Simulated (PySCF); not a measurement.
Run report: C2H9NSi2, NMR shielding calculation

C2H9NSi2, SMILES C=CN([SiH3])[SiH3], computed with GIAO LDA/pcSseg-1 NMR shielding, non-relativistic, IEF-PCM methanol (PySCF 2.14.0).

The geometry comes from this level: GFN2-xTB. It belongs to a series of runs on one base structure; here: solvent methanol; LDA/pcSseg-1. Figures and captions count atoms from 1; the log counts them from 0 in places.

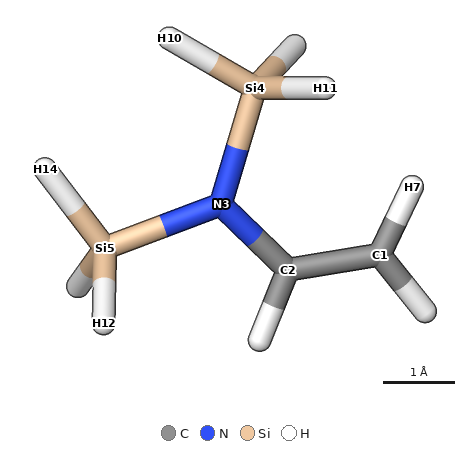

The structure (stick view, seen at a tilt; atoms are numbered from 1 in the order of the input). Bond lengths as drawn: C–C 1.33 Å, C–H 1.07 to 1.08 Å, C–N 1.39 Å, H–Si 1.46 to 1.47 Å and N–Si 1.75 Å.

**Input file**
```
{"job": {"kind": "nmr", "xc": "LDA", "basis": "pcSseg-1", "solvent": "methanol", "pop": false}, "charge": 0, "multiplicity": 1}
C     -2.049321    -0.695938    -0.100634
C     -0.756543    -0.933084     0.072981
N      0.278186    -0.012689     0.025059
Si    -0.081713     1.665760    -0.309739
Si     1.871438    -0.665935     0.325333
H     -2.762904    -1.497692    -0.036538
H     -2.437685     0.284967    -0.307027
H     -0.431213    -1.946227     0.280295
H     -0.957637     2.189966     0.741411
H      1.201621     2.359326    -0.301681
H     -0.717874     1.768339    -1.625118
H      2.171177    -1.659717    -0.710395
H      1.864371    -1.306341     1.644515
H      2.807416     0.448792     0.279372
```

The first line tells a small driver script what to run in PySCF; the rest is the geometry in Å.

Command:
```bash
OMP_NUM_THREADS=1 python <driver script> task.json out
```

**Log**
```
coarse grid: 12064 points
cycle   1  E = -711.6929818842  dE =  2.834e-01  |g| = 5.431e-01  |ddm| = 3.395e+00
cycle   2  E = -711.5495503613  dE =  1.434e-01  |g| = 9.264e-01  |ddm| = 1.549e+00
cycle   3  E = -711.7615430254  dE = -2.120e-01  |g| = 1.358e-01  |ddm| = 1.185e+00
cycle   4  E = -711.7643039100  dE = -2.761e-03  |g| = 6.956e-02  |ddm| = 1.426e-01
cycle   5  E = -711.7654504828  dE = -1.147e-03  |g| = 1.914e-02  |ddm| = 7.319e-02
cycle   6  E = -711.7655289166  dE = -7.843e-05  |g| = 9.192e-03  |ddm| = 2.193e-02
cycle   7  E = -711.7655499625  dE = -2.105e-05  |g| = 8.636e-04  |ddm| = 6.756e-03
cycle   8  E = -711.7655501548  dE = -1.923e-07  |g| = 1.655e-04  |ddm| = 1.195e-03
final grid: 105608 points
cycle   9  E = -711.7936766382  dE = -2.128e-05  |g| = 2.516e-03  |ddm| = 2.425e-02
cycle  10  E = -711.7936737543  dE =  2.884e-06  |g| = 4.323e-03  |ddm| = 6.875e-03
cycle  11  E = -711.7936781302  dE = -4.376e-06  |g| = 9.523e-04  |ddm| = 4.592e-03
cycle  12  E = -711.7936783060  dE = -1.757e-07  |g| = 2.786e-04  |ddm| = 8.489e-04
cycle  13  E = -711.7936783259  dE = -1.992e-08  |g| = 9.463e-05  |ddm| = 3.524e-04
cycle  14  E = -711.7936783281  dE = -2.250e-09  |g| = 2.264e-05  |ddm| = 8.985e-05
cycle  15  E = -711.7936783283  dE = -1.287e-10  |g| = 4.688e-06  |ddm| = 2.328e-05
```

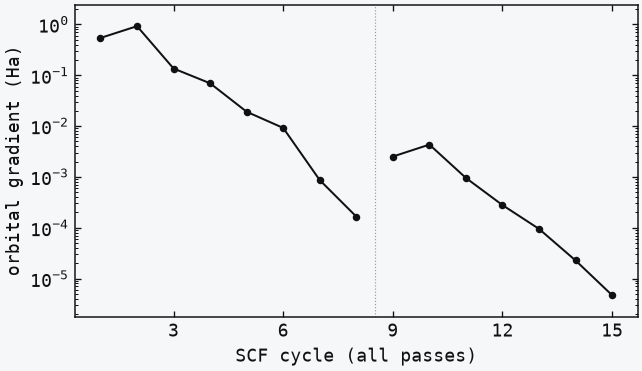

Convergence of the self-consistent field: orbital gradient against the SCF cycle. The dotted line marks the change from a coarse to the final integration grid. The first 8 cycles use a coarse grid, the final grid takes over at cycle 9, and the field converges after 15 cycles in all.

```
converged SCF energy = -711.7936783283

GIAO shielding tensors (ppm)
atom      isotropic    diamagn.    paramagn.     s11        s22        s33       span
  0 C       87.990     258.050    -170.059      3.455     98.476    162.040    158.585
  1 C       30.288     253.066    -222.778    -78.951     39.940    129.874    208.826
  2 N      201.951     328.769    -126.818    119.841    235.314    250.698    130.857
  3 Si     377.652     883.108    -505.456    337.520    340.162    455.273    117.753
  4 Si     356.684     882.084    -525.400    297.060    325.945    447.048    149.988
  5 H       26.665      29.233      -2.568     24.914     25.388     29.694      4.780
  6 H       26.989      32.520      -5.531     24.384     25.022     31.561      7.178
  7 H       24.452      30.871      -6.420     20.649     24.171     28.535      7.886
  8 H       26.262      29.866      -3.604     23.223     23.895     31.668      8.444
  9 H       26.325      30.019      -3.695     22.641     26.092     30.241      7.600
 10 H       26.278      29.853      -3.576     23.257     23.915     31.661      8.404
 11 H       26.048      28.888      -2.839     22.542     24.108     31.495      8.953
 12 H       26.060      28.908      -2.848     22.596     24.157     31.426      8.831
 13 H       26.150      29.455      -3.305     22.369     25.919     30.161      7.792
```

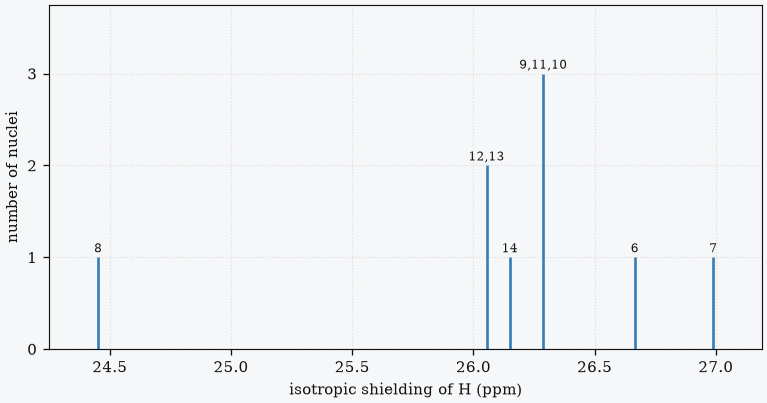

Isotropic shieldings of the hydrogen nuclei in this fixed geometry, labelled by atom number; shielding grows to the right, so chemical shift grows to the left. The least shielded is H8 (24.5 ppm), the most shielded H7 (27.0 ppm).

**Results in brief**

```tsv
quantity	value
outcome	converged
total energy	−711.793678 hartree
HOMO	−5.44 eV
LUMO	−0.80 eV
dipole moment	0.99 D
isotropic shielding, C	30.3 to 88.0 ppm
isotropic shielding, N	202.0 ppm
isotropic shielding, Si	356.7 to 377.7 ppm
isotropic shielding, H	24.5 to 27.0 ppm
hardware	1 CPU thread, shared host
wall time	11 s
peak memory	0.6 GiB
```

Settings noted for this run: solvent methanol; LDA/pcSseg-1.

Hardware: one thread of Arm Neoverse N1. The machine was shared with other jobs.
